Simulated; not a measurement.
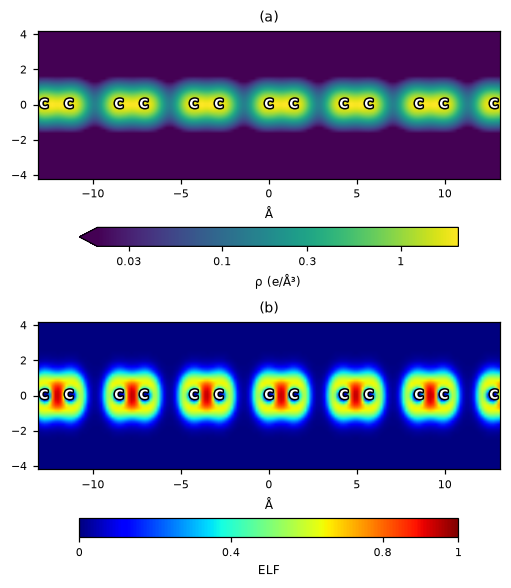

*C. (a) valence electron density; (b) ELF on the (11̄0) plane of the calculation cell, a cut from vacuum to vacuum.*

All numbers below come from DFT PBE, scalar-relativistic, plane waves, PAW.

In a PAW calculation such maps are meaningful between the atoms, not at the nuclei.

What do the fields say about this system?

- The section cuts through C sites.
- C–C (1.42 Å): ρ at the midpoint is about 2 e/Å³; the ELF peaks at about 0.95 between the atoms.
- The density dies away to nearly zero in the vacuum.

Does the calculation give a band gap?

It is gapless in this calculation (a metal or semimetal).

The PBE single point behind this (72 atoms in its input) took 4.6 min (wall time) on 8 threads of Arm Neoverse V1, with a peak memory of 15 GiB. The host was shared, and the program was a development build.
